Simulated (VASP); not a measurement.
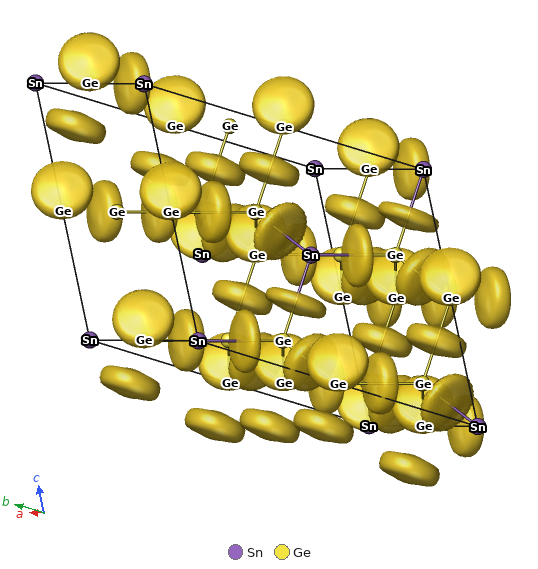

Figure. SnGe$_{7}$. Isosurface of the electron localisation function at 0.6 (yellow), seen at an oblique angle. Only the valence region is drawn (cores and ρ < 0.01 e/Å³ removed). Sticks mark near contacts.

Space group Amm2.

All numbers below come from Kohn-Sham DFT of a periodic cell, TB-mBJ, VASP PAW PBE potentials, recommended in VASP.

Core electrons are frozen (PAW), and the valence fields are smoothed inside the atomic spheres.

```
CELL_PARAMETERS angstrom
0.00000 5.76188 5.76188
5.76188 0.00000 5.76188
5.76188 5.76188 0.00000
ATOMIC_POSITIONS crystal
Sn 0.00000 0.00000 0.00000
Sn 0.00000 0.50000 0.50000
Ge 0.00000 0.00000 0.50000
Ge 0.00000 0.50000 0.00000
Ge 0.12500 0.12500 0.12500
Ge 0.12500 0.12500 0.62500
Ge 0.12500 0.62500 0.12500
Ge 0.12500 0.62500 0.62500
Ge 0.50000 0.00000 0.00000
Ge 0.50000 0.00000 0.50000
Ge 0.50000 0.50000 0.00000
Ge 0.50000 0.50000 0.50000
Ge 0.62500 0.12500 0.12500
Ge 0.62500 0.12500 0.62500
Ge 0.62500 0.62500 0.12500
Ge 0.62500 0.62500 0.62500
```

### Where are the electrons localised?

The ELF exceeds this value in 24 regions between bonded Ge–Ge atoms (shared pairs) and eight regions between bonded Ge–Sn atoms (shared pairs), counted in one cell of 16 atoms. Regions shared between cells count once.

Values along some short contacts:
Ge–Ge (2.49 Å): the ELF peaks at about 0.85 between the atoms (a shared electron pair). Sn–Ge (2.49 Å): the ELF peaks at about 0.75 between the atoms: a shared electron pair.

The TB-mBJ single point behind this (16 atoms in its input) needed 1.7 h of wall time on one MPI rank of AMD EPYC 7R13 (Zen 3). The command was `mpirun -np 1 vasp_std > vasp.out`. The host was shared, so the time is rough.
